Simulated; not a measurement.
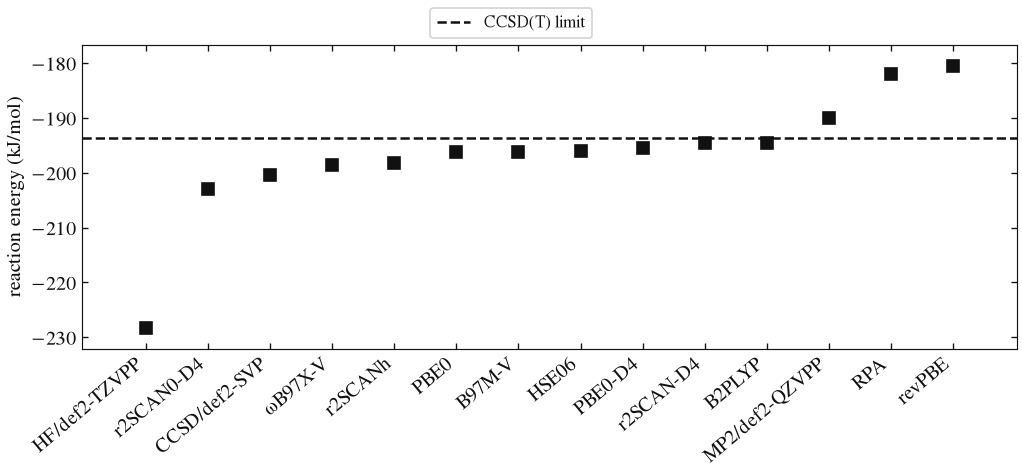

Electronic reaction energy of YNH₄O₂ ([NH2][Y]([OH])[OH]) + BBrCl₂ (ClB(Cl)Br) → YH₂O₂Cl ([OH][Y]([OH])[Cl]) + BNH₂BrCl (NB(Cl)Br) (SMILES in brackets) at several levels (functionals in def2-TZVPP unless a basis is named), isolated molecules at PBE0-D4 triple-zeta geometries, minima by their frequencies, no zero-point or thermal terms. The line is frozen-core CCSD(T) at the basis limit (MP2 extrapolated from triple and quadruple zeta, plus CCSD(T) less MP2 in a smaller set). B2PLYP and RPA hold a correlation term that converges slowly with the basis, so part of the distance to the limit is basis error. No dispersion term is added to r2SCANh, PBE0, HSE06, B2PLYP and revPBE. The distance of CCSD/def2-SVP and MP2/def2-QZVPP to the limit includes basis error. Core potentials past Kr.

Question: Which level comes closest to the line (CCSD(T) limit), and which misses most?

Answer: Closest B2PLYP (−194.6 kJ/mol), against −193.7 kJ/mol; farthest HF/def2-TZVPP (−228.3 kJ/mol).

Question: What do zero-point energy and temperature add?

Answer: Zero-point change 8.4 kJ/mol; at 298.15 K and 1 bar the CCSD(T) limit plus thermal terms gives an enthalpy of reaction of −186.5 and a free energy of −186.8 kJ/mol (harmonic PBE0-D4 modes, ideal gas).

Note: no scalar relativity up to krypton; outer-core shells are correlated without core-valence functions, which makes the correlated values less sure.
